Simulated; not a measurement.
# Molecular dynamics of MoHBrClF$_{5}$ (part 1 of 5)

MoHBrClF$_{5}$, computed with RKS PBE/def2-SVP.

It belongs to a series of runs on one base structure; here: dynamics from the highest image of the converged band. Figures and captions count atoms from 1; the log counts them from 0 in places.

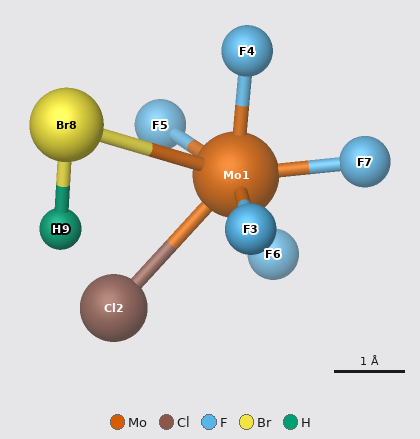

Figure 1. The starting structure (ball-and-stick view, seen at a tilt; atoms are numbered from 1 in the order of the input). Sticks mark near contacts.

## Key numbers

| quantity | value |
| --- | --- |
| outcome | finished |
| mean temperature over the second half | 78 K |
| trajectory | 200 steps, 100 fs |
| ensemble | nve |
| temperature in the input | 100.0 K |
| time step | 0.5 fs |
| potential energy (last step) | −97980.8759 eV |
| mean-field energy (last step) | −97980.8759 eV |
| largest force (length of the vector) (last step) | 0.745 eV/Å |
| hardware | 4 threads of Arm Neoverse V1, 24 GiB of memory available, shared host |
| wall time | 9.3 min (CPU time 36 min) |
| peak memory | 0.28 GiB |

## Remarks

The run takes a singlet; with an open-shell metal another spin state may lie lower. So short a trajectory is not equilibrated.

## Input file
```yaml
crystal:
  periodic: [false, false, false]
  atoms:
    - { symbol: Mo, position_ang: [0.107433, 0.114994, -0.087113] }
    - { symbol: Cl, position_ang: [0.665553, -0.672033, 2.313466] }
    - { symbol: F, position_ang: [1.937987, -0.027714, -0.144657] }
    - { symbol: F, position_ang: [-0.081643, 1.669085, -1.072022] }
    - { symbol: F, position_ang: [-1.430594, 0.722604, 0.728125] }
    - { symbol: F, position_ang: [-0.695705, -1.538233, 0.110522] }
    - { symbol: F, position_ang: [0.178317, -0.551765, -1.814941] }
    - { symbol: Br, position_ang: [1.102684, 2.332291, 1.562172] }
    - { symbol: H, position_ang: [1.085068, 0.93967, 2.370849] }
basis:
  gaussian: { orbitals: def2-SVP }
hamiltonian:
  xc: pbe
md:
  timestep: 0.5
  n_steps: 200
  ensemble: nve
  temperature: 100.0
  initial_velocities: maxwell_boltzmann
  seed: 10196
```

Run as:
```bash
dft run input.yaml --threads 4 --pin off --max-ram 5120MiB --backend cpu --events-out ev --progress --plain --runs-dir out
```

## What the program printed
```
Engine: dft, aarch64-unknown-linux-gnu
Functional definition: PBE
  parameter kappa = 0.804
  parameter beta = 0.06672455060314922
  exchange = pbe_x(kappa = kappa, mu = beta*pi^2/3)
  correlation = pbe_c(beta = beta)
1641 factors; their error is unknown
mean field evaluation 1: about -97967.7118 eV, gradient 8.5e1 eV
mean field evaluation 2: about -97658.4537 eV, gradient 3.7e2 eV
mean field evaluation 4: about -97977.2904 eV, gradient 4.5e1 eV
mean field evaluation 8: about -97980.9805 eV, gradient 2.5e0 eV
mean field evaluation 16: about -97980.8826 eV, gradient 3.2e-2 eV
mean field -97980.88261018 eV, -3600.7310220966 hartree, gradient 1.9e-5 eV, S^2 0.000000; 0 other end points of the search recorded, 0 dependent functions left out
the calculation of the forces begins
reference -97980.88268241 eV, -3600.7310247509 hartree; 56, 56 occupied and 100, 100 virtual orbitals, 1641 factors
md step     0: t =     0.00 fs  T =   100.0 K  F+E_penalty+E_count = -97980.88261018 eV  E_kin = 0.090482 eV  conserved = -97980.79212818 eV  (39 SCF iters)
these checks for a lower state are left out or cut short: starts, cluster_reference, orbital_swaps, neighbouring_geometries, increment
1641 factors; their error is unknown
mean field evaluation 32: about -97980.8823 eV, gradient 8.6e-4 eV
mean field -97980.88232782 eV, -3600.7310117201 hartree, gradient 2.2e-5 eV, S^2 0.000000; 0 other end points of the search recorded, 0 dependent functions left out
the calculation of the forces begins
reference -97980.88240007 eV, -3600.7310143750 hartree; 56, 56 occupied and 100, 100 virtual orbitals, 1641 factors
md step     1: t =     0.50 fs  T =    99.7 K  F+E_penalty+E_count = -97980.88232782 eV  E_kin = 0.090200 eV  conserved = -97980.79212803 eV  (37 SCF iters)
[... from here on the SCF iterations and repeated set-up lines of each step are left out, up to the last step ...]
md step     2: t =     1.00 fs  T =    99.0 K  F+E_penalty+E_count = -97980.88166997 eV  E_kin = 0.089542 eV  conserved = -97980.79212750 eV  (37 SCF iters)
md step     3: t =     1.50 fs  T =    97.8 K  F+E_penalty+E_count = -97980.88064563 eV  E_kin = 0.088519 eV  conserved = -97980.79212689 eV  (37 SCF iters)
md step     4: t =     2.00 fs  T =    96.3 K  F+E_penalty+E_count = -97980.87926838 eV  E_kin = 0.087143 eV  conserved = -97980.79212573 eV  (37 SCF iters)
md step     5: t =     2.50 fs  T =    94.4 K  F+E_penalty+E_count = -97980.87755828 eV  E_kin = 0.085433 eV  conserved = -97980.79212483 eV  (37 SCF iters)
md step     6: t =     3.00 fs  T =    92.2 K  F+E_penalty+E_count = -97980.87553833 eV  E_kin = 0.083415 eV  conserved = -97980.79212304 eV  (37 SCF iters)
md step     7: t =     3.50 fs  T =    89.6 K  F+E_penalty+E_count = -97980.87323792 eV  E_kin = 0.081117 eV  conserved = -97980.79212098 eV  (37 SCF iters)
md step     8: t =     4.00 fs  T =    86.8 K  F+E_penalty+E_count = -97980.87068978 eV  E_kin = 0.078571 eV  conserved = -97980.79211857 eV  (37 SCF iters)
md step     9: t =     4.50 fs  T =    83.8 K  F+E_penalty+E_count = -97980.86793116 eV  E_kin = 0.075814 eV  conserved = -97980.79211670 eV  (37 SCF iters)
md step    10: t =     5.00 fs  T =    80.6 K  F+E_penalty+E_count = -97980.86500005 eV  E_kin = 0.072886 eV  conserved = -97980.79211410 eV  (37 SCF iters)
md step    11: t =     5.50 fs  T =    77.2 K  F+E_penalty+E_count = -97980.86193852 eV  E_kin = 0.069827 eV  conserved = -97980.79211141 eV  (36 SCF iters)
md step    12: t =     6.00 fs  T =    73.7 K  F+E_penalty+E_count = -97980.85878945 eV  E_kin = 0.066681 eV  conserved = -97980.79210868 eV  (36 SCF iters)
md step    13: t =     6.50 fs  T =    70.2 K  F+E_penalty+E_count = -97980.85559617 eV  E_kin = 0.063490 eV  conserved = -97980.79210589 eV  (37 SCF iters)
md step    14: t =     7.00 fs  T =    66.6 K  F+E_penalty+E_count = -97980.85240193 eV  E_kin = 0.060299 eV  conserved = -97980.79210325 eV  (29 SCF iters)
md step    15: t =     7.50 fs  T =    63.2 K  F+E_penalty+E_count = -97980.84924870 eV  E_kin = 0.057148 eV  conserved = -97980.79210083 eV  (29 SCF iters)
md step    16: t =     8.00 fs  T =    59.8 K  F+E_penalty+E_count = -97980.84617617 eV  E_kin = 0.054078 eV  conserved = -97980.79209849 eV  (29 SCF iters)
md step    17: t =     8.50 fs  T =    56.5 K  F+E_penalty+E_count = -97980.84322157 eV  E_kin = 0.051125 eV  conserved = -97980.79209638 eV  (27 SCF iters)
md step    18: t =     9.00 fs  T =    53.4 K  F+E_penalty+E_count = -97980.84041847 eV  E_kin = 0.048324 eV  conserved = -97980.79209452 eV  (28 SCF iters)
md step    19: t =     9.50 fs  T =    50.5 K  F+E_penalty+E_count = -97980.83779647 eV  E_kin = 0.045703 eV  conserved = -97980.79209306 eV  (28 SCF iters)
md step    20: t =    10.00 fs  T =    47.8 K  F+E_penalty+E_count = -97980.83538023 eV  E_kin = 0.043288 eV  conserved = -97980.79209181 eV  (28 SCF iters)
md step    21: t =    10.50 fs  T =    45.4 K  F+E_penalty+E_count = -97980.83318981 eV  E_kin = 0.041099 eV  conserved = -97980.79209088 eV  (28 SCF iters)
md step    22: t =    11.00 fs  T =    43.3 K  F+E_penalty+E_count = -97980.83124005 eV  E_kin = 0.039150 eV  conserved = -97980.79209027 eV  (28 SCF iters)
md step    23: t =    11.50 fs  T =    41.4 K  F+E_penalty+E_count = -97980.82954061 eV  E_kin = 0.037451 eV  conserved = -97980.79208998 eV  (53 SCF iters)
md step    24: t =    12.00 fs  T =    39.8 K  F+E_penalty+E_count = -97980.82809610 eV  E_kin = 0.036006 eV  conserved = -97980.79208999 eV  (28 SCF iters)
md step    25: t =    12.50 fs  T =    38.5 K  F+E_penalty+E_count = -97980.82690629 eV  E_kin = 0.034816 eV  conserved = -97980.79209028 eV  (28 SCF iters)
md step    26: t =    13.00 fs  T =    37.4 K  F+E_penalty+E_count = -97980.82596639 eV  E_kin = 0.033876 eV  conserved = -97980.79209076 eV  (29 SCF iters)
md step    27: t =    13.50 fs  T =    36.7 K  F+E_penalty+E_count = -97980.82526778 eV  E_kin = 0.033176 eV  conserved = -97980.79209152 eV  (29 SCF iters)
md step    28: t =    14.00 fs  T =    36.1 K  F+E_penalty+E_count = -97980.82479806 eV  E_kin = 0.032706 eV  conserved = -97980.79209250 eV  (29 SCF iters)
md step    29: t =    14.50 fs  T =    35.9 K  F+E_penalty+E_count = -97980.82454179 eV  E_kin = 0.032448 eV  conserved = -97980.79209359 eV  (29 SCF iters)
md step    30: t =    15.00 fs  T =    35.8 K  F+E_penalty+E_count = -97980.82448115 eV  E_kin = 0.032386 eV  conserved = -97980.79209480 eV  (29 SCF iters)
md step    31: t =    15.50 fs  T =    35.9 K  F+E_penalty+E_count = -97980.82459636 eV  E_kin = 0.032500 eV  conserved = -97980.79209613 eV  (37 SCF iters)
md step    32: t =    16.00 fs  T =    36.2 K  F+E_penalty+E_count = -97980.82486613 eV  E_kin = 0.032769 eV  conserved = -97980.79209747 eV  (37 SCF iters)
md step    33: t =    16.50 fs  T =    36.7 K  F+E_penalty+E_count = -97980.82526828 eV  E_kin = 0.033169 eV  conserved = -97980.79209880 eV  (37 SCF iters)
md step    34: t =    17.00 fs  T =    37.2 K  F+E_penalty+E_count = -97980.82578030 eV  E_kin = 0.033680 eV  conserved = -97980.79210018 eV  (37 SCF iters)
md step    35: t =    17.50 fs  T =    37.9 K  F+E_penalty+E_count = -97980.82637885 eV  E_kin = 0.034278 eV  conserved = -97980.79210097 eV  (37 SCF iters)
md step    36: t =    18.00 fs  T =    38.6 K  F+E_penalty+E_count = -97980.82704282 eV  E_kin = 0.034940 eV  conserved = -97980.79210240 eV  (37 SCF iters)
md step    37: t =    18.50 fs  T =    39.4 K  F+E_penalty+E_count = -97980.82774970 eV  E_kin = 0.035646 eV  conserved = -97980.79210368 eV  (37 SCF iters)
md step    38: t =    19.00 fs  T =    40.2 K  F+E_penalty+E_count = -97980.82847879 eV  E_kin = 0.036374 eV  conserved = -97980.79210490 eV  (37 SCF iters)
md step    39: t =    19.50 fs  T =    41.0 K  F+E_penalty+E_count = -97980.82921041 eV  E_kin = 0.037104 eV  conserved = -97980.79210598 eV  (37 SCF iters)
md step    40: t =    20.00 fs  T =    41.8 K  F+E_penalty+E_count = -97980.82992645 eV  E_kin = 0.037819 eV  conserved = -97980.79210695 eV  (37 SCF iters)
md step    41: t =    20.50 fs  T =    42.6 K  F+E_penalty+E_count = -97980.83061040 eV  E_kin = 0.038503 eV  conserved = -97980.79210790 eV  (37 SCF iters)
md step    42: t =    21.00 fs  T =    43.3 K  F+E_penalty+E_count = -97980.83124756 eV  E_kin = 0.039139 eV  conserved = -97980.79210890 eV  (37 SCF iters)
md step    43: t =    21.50 fs  T =    43.9 K  F+E_penalty+E_count = -97980.83182456 eV  E_kin = 0.039715 eV  conserved = -97980.79210954 eV  (36 SCF iters)
md step    44: t =    22.00 fs  T =    44.5 K  F+E_penalty+E_count = -97980.83233066 eV  E_kin = 0.040221 eV  conserved = -97980.79211005 eV  (37 SCF iters)
md step    45: t =    22.50 fs  T =    44.9 K  F+E_penalty+E_count = -97980.83275681 eV  E_kin = 0.040646 eV  conserved = -97980.79211045 eV  (37 SCF iters)
md step    46: t =    23.00 fs  T =    45.3 K  F+E_penalty+E_count = -97980.83309569 eV  E_kin = 0.040985 eV  conserved = -97980.79211052 eV  (37 SCF iters)
md step    47: t =    23.50 fs  T =    45.6 K  F+E_penalty+E_count = -97980.83334248 eV  E_kin = 0.041232 eV  conserved = -97980.79211072 eV  (37 SCF iters)
md step    48: t =    24.00 fs  T =    45.7 K  F+E_penalty+E_count = -97980.83349343 eV  E_kin = 0.041383 eV  conserved = -97980.79211080 eV  (37 SCF iters)
md step    49: t =    24.50 fs  T =    45.8 K  F+E_penalty+E_count = -97980.83354642 eV  E_kin = 0.041436 eV  conserved = -97980.79211061 eV  (37 SCF iters)
md step    50: t =    25.00 fs  T =    45.7 K  F+E_penalty+E_count = -97980.83350076 eV  E_kin = 0.041391 eV  conserved = -97980.79210993 eV  (37 SCF iters)
md step    51: t =    25.50 fs  T =    45.6 K  F+E_penalty+E_count = -97980.83335763 eV  E_kin = 0.041248 eV  conserved = -97980.79210914 eV  (37 SCF iters)
md step    52: t =    26.00 fs  T =    45.3 K  F+E_penalty+E_count = -97980.83311973 eV  E_kin = 0.041011 eV  conserved = -97980.79210893 eV  (37 SCF iters)
md step    53: t =    26.50 fs  T =    45.0 K  F+E_penalty+E_count = -97980.83278961 eV  E_kin = 0.040681 eV  conserved = -97980.79210870 eV  (37 SCF iters)
md step    54: t =    27.00 fs  T =    44.5 K  F+E_penalty+E_count = -97980.83237143 eV  E_kin = 0.040263 eV  conserved = -97980.79210836 eV  (39 SCF iters)
md step    55: t =    27.50 fs  T =    43.9 K  F+E_penalty+E_count = -97980.83187063 eV  E_kin = 0.039763 eV  conserved = -97980.79210794 eV  (37 SCF iters)
md step    56: t =    28.00 fs  T =    43.3 K  F+E_penalty+E_count = -97980.83129381 eV  E_kin = 0.039186 eV  conserved = -97980.79210742 eV  (37 SCF iters)
md step    57: t =    28.50 fs  T =    42.6 K  F+E_penalty+E_count = -97980.83064901 eV  E_kin = 0.038542 eV  conserved = -97980.79210684 eV  (37 SCF iters)
md step    58: t =    29.00 fs  T =    41.8 K  F+E_penalty+E_count = -97980.82994570 eV  E_kin = 0.037840 eV  conserved = -97980.79210615 eV  (37 SCF iters)
md step    59: t =    29.50 fs  T =    41.0 K  F+E_penalty+E_count = -97980.82919485 eV  E_kin = 0.037090 eV  conserved = -97980.79210526 eV  (37 SCF iters)
md step    60: t =    30.00 fs  T =    40.1 K  F+E_penalty+E_count = -97980.82840938 eV  E_kin = 0.036305 eV  conserved = -97980.79210437 eV  (29 SCF iters)
md step    61: t =    30.50 fs  T =    39.2 K  F+E_penalty+E_count = -97980.82760351 eV  E_kin = 0.035500 eV  conserved = -97980.79210340 eV  (28 SCF iters)
md step    62: t =    31.00 fs  T =    38.3 K  F+E_penalty+E_count = -97980.82679293 eV  E_kin = 0.034691 eV  conserved = -97980.79210232 eV  (29 SCF iters)
md step    63: t =    31.50 fs  T =    37.5 K  F+E_penalty+E_count = -97980.82599493 eV  E_kin = 0.033893 eV  conserved = -97980.79210147 eV  (28 SCF iters)
md step    64: t =    32.00 fs  T =    36.6 K  F+E_penalty+E_count = -97980.82522672 eV  E_kin = 0.033126 eV  conserved = -97980.79210035 eV  (29 SCF iters)
md step    65: t =    32.50 fs  T =    35.8 K  F+E_penalty+E_count = -97980.82450668 eV  E_kin = 0.032407 eV  conserved = -97980.79209923 eV  (27 SCF iters)
md step    66: t =    33.00 fs  T =    35.1 K  F+E_penalty+E_count = -97980.82385286 eV  E_kin = 0.031755 eV  conserved = -97980.79209825 eV  (28 SCF iters)
md step    67: t =    33.50 fs  T =    34.5 K  F+E_penalty+E_count = -97980.82328234 eV  E_kin = 0.031185 eV  conserved = -97980.79209726 eV  (28 SCF iters)
md step    68: t =    34.00 fs  T =    33.9 K  F+E_penalty+E_count = -97980.82281115 eV  E_kin = 0.030715 eV  conserved = -97980.79209633 eV  (28 SCF iters)
md step    69: t =    34.50 fs  T =    33.6 K  F+E_penalty+E_count = -97980.82245364 eV  E_kin = 0.030358 eV  conserved = -97980.79209557 eV  (28 SCF iters)
md step    70: t =    35.00 fs  T =    33.3 K  F+E_penalty+E_count = -97980.82222198 eV  E_kin = 0.030127 eV  conserved = -97980.79209499 eV  (28 SCF iters)
md step    71: t =    35.50 fs  T =    33.2 K  F+E_penalty+E_count = -97980.82212586 eV  E_kin = 0.030031 eV  conserved = -97980.79209454 eV  (28 SCF iters)
md step    72: t =    36.00 fs  T =    33.2 K  F+E_penalty+E_count = -97980.82217226 eV  E_kin = 0.030078 eV  conserved = -97980.79209399 eV  (28 SCF iters)
md step    73: t =    36.50 fs  T =    33.5 K  F+E_penalty+E_count = -97980.82236621 eV  E_kin = 0.030273 eV  conserved = -97980.79209366 eV  (28 SCF iters)
md step    74: t =    37.00 fs  T =    33.8 K  F+E_penalty+E_count = -97980.82271003 eV  E_kin = 0.030616 eV  conserved = -97980.79209365 eV  (28 SCF iters)
md step    75: t =    37.50 fs  T =    34.4 K  F+E_penalty+E_count = -97980.82320360 eV  E_kin = 0.031110 eV  conserved = -97980.79209382 eV  (28 SCF iters)
md step    76: t =    38.00 fs  T =    35.1 K  F+E_penalty+E_count = -97980.82384483 eV  E_kin = 0.031751 eV  conserved = -97980.79209402 eV  (28 SCF iters)
md step    77: t =    38.50 fs  T =    36.0 K  F+E_penalty+E_count = -97980.82463016 eV  E_kin = 0.032536 eV  conserved = -97980.79209433 eV  (27 SCF iters)
md step    78: t =    39.00 fs  T =    37.0 K  F+E_penalty+E_count = -97980.82555451 eV  E_kin = 0.033460 eV  conserved = -97980.79209472 eV  (27 SCF iters)
md step    79: t =    39.50 fs  T =    38.1 K  F+E_penalty+E_count = -97980.82661161 eV  E_kin = 0.034516 eV  conserved = -97980.79209517 eV  (28 SCF iters)
md step    80: t =    40.00 fs  T =    39.5 K  F+E_penalty+E_count = -97980.82779401 eV  E_kin = 0.035698 eV  conserved = -97980.79209557 eV  (28 SCF iters)
md step    81: t =    40.50 fs  T =    40.9 K  F+E_penalty+E_count = -97980.82909358 eV  E_kin = 0.036997 eV  conserved = -97980.79209614 eV  (39 SCF iters)
md step    82: t =    41.00 fs  T =    42.4 K  F+E_penalty+E_count = -97980.83050123 eV  E_kin = 0.038404 eV  conserved = -97980.79209727 eV  (28 SCF iters)
md step    83: t =    41.50 fs  T =    44.1 K  F+E_penalty+E_count = -97980.83200540 eV  E_kin = 0.039907 eV  conserved = -97980.79209800 eV  (27 SCF iters)
md step    84: t =    42.00 fs  T =    45.9 K  F+E_penalty+E_count = -97980.83359464 eV  E_kin = 0.041496 eV  conserved = -97980.79209883 eV  (28 SCF iters)
md step    85: t =    42.50 fs  T =    47.7 K  F+E_penalty+E_count = -97980.83525575 eV  E_kin = 0.043156 eV  conserved = -97980.79209995 eV  (27 SCF iters)
md step    86: t =    43.00 fs  T =    49.6 K  F+E_penalty+E_count = -97980.83697347 eV  E_kin = 0.044872 eV  conserved = -97980.79210097 eV  (28 SCF iters)
md step    87: t =    43.50 fs  T =    51.5 K  F+E_penalty+E_count = -97980.83873157 eV  E_kin = 0.046630 eV  conserved = -97980.79210205 eV  (28 SCF iters)
md step    88: t =    44.00 fs  T =    53.5 K  F+E_penalty+E_count = -97980.84051234 eV  E_kin = 0.048409 eV  conserved = -97980.79210315 eV  (28 SCF iters)
md step    89: t =    44.50 fs  T =    55.5 K  F+E_penalty+E_count = -97980.84229703 eV  E_kin = 0.050193 eV  conserved = -97980.79210427 eV  (28 SCF iters)
md step    90: t =    45.00 fs  T =    57.4 K  F+E_penalty+E_count = -97980.84406632 eV  E_kin = 0.051961 eV  conserved = -97980.79210550 eV  (28 SCF iters)
md step    91: t =    45.50 fs  T =    59.3 K  F+E_penalty+E_count = -97980.84580048 eV  E_kin = 0.053694 eV  conserved = -97980.79210667 eV  (28 SCF iters)
md step    92: t =    46.00 fs  T =    61.2 K  F+E_penalty+E_count = -97980.84748036 eV  E_kin = 0.055373 eV  conserved = -97980.79210782 eV  (27 SCF iters)
md step    93: t =    46.50 fs  T =    63.0 K  F+E_penalty+E_count = -97980.84908765 eV  E_kin = 0.056979 eV  conserved = -97980.79210887 eV  (37 SCF iters)
md step    94: t =    47.00 fs  T =    64.6 K  F+E_penalty+E_count = -97980.85060563 eV  E_kin = 0.058496 eV  conserved = -97980.79210992 eV  (37 SCF iters)
md step    95: t =    47.50 fs  T =    66.2 K  F+E_penalty+E_count = -97980.85201889 eV  E_kin = 0.059908 eV  conserved = -97980.79211041 eV  (37 SCF iters)
md step    96: t =    48.00 fs  T =    67.6 K  F+E_penalty+E_count = -97980.85331554 eV  E_kin = 0.061204 eV  conserved = -97980.79211104 eV  (37 SCF iters)
md step    97: t =    48.50 fs  T =    68.9 K  F+E_penalty+E_count = -97980.85448527 eV  E_kin = 0.062374 eV  conserved = -97980.79211163 eV  (36 SCF iters)
md step    98: t =    49.00 fs  T =    70.1 K  F+E_penalty+E_count = -97980.85552039 eV  E_kin = 0.063408 eV  conserved = -97980.79211194 eV  (37 SCF iters)
md step    99: t =    49.50 fs  T =    71.1 K  F+E_penalty+E_count = -97980.85641622 eV  E_kin = 0.064304 eV  conserved = -97980.79211216 eV  (37 SCF iters)
md step   100: t =    50.00 fs  T =    71.9 K  F+E_penalty+E_count = -97980.85717027 eV  E_kin = 0.065058 eV  conserved = -97980.79211216 eV  (37 SCF iters)
md step   101: t =    50.50 fs  T =    72.6 K  F+E_penalty+E_count = -97980.85778263 eV  E_kin = 0.065671 eV  conserved = -97980.79211201 eV  (37 SCF iters)
md step   102: t =    51.00 fs  T =    73.1 K  F+E_penalty+E_count = -97980.85825547 eV  E_kin = 0.066144 eV  conserved = -97980.79211176 eV  (37 SCF iters)
md step   103: t =    51.50 fs  T =    73.5 K  F+E_penalty+E_count = -97980.85859283 eV  E_kin = 0.066481 eV  conserved = -97980.79211144 eV  (37 SCF iters)
md step   104: t =    52.00 fs  T =    73.7 K  F+E_penalty+E_count = -97980.85880032 eV  E_kin = 0.066689 eV  conserved = -97980.79211100 eV  (37 SCF iters)
md step   105: t =    52.50 fs  T =    73.8 K  F+E_penalty+E_count = -97980.85888481 eV  E_kin = 0.066775 eV  conserved = -97980.79211028 eV  (39 SCF iters)
md step   106: t =    53.00 fs  T =    73.8 K  F+E_penalty+E_count = -97980.85885555 eV  E_kin = 0.066745 eV  conserved = -97980.79211033 eV  (37 SCF iters)
md step   107: t =    53.50 fs  T =    73.6 K  F+E_penalty+E_count = -97980.85872028 eV  E_kin = 0.066611 eV  conserved = -97980.79210969 eV  (37 SCF iters)
md step   108: t =    54.00 fs  T =    73.4 K  F+E_penalty+E_count = -97980.85848968 eV  E_kin = 0.066381 eV  conserved = -97980.79210901 eV  (37 SCF iters)
```
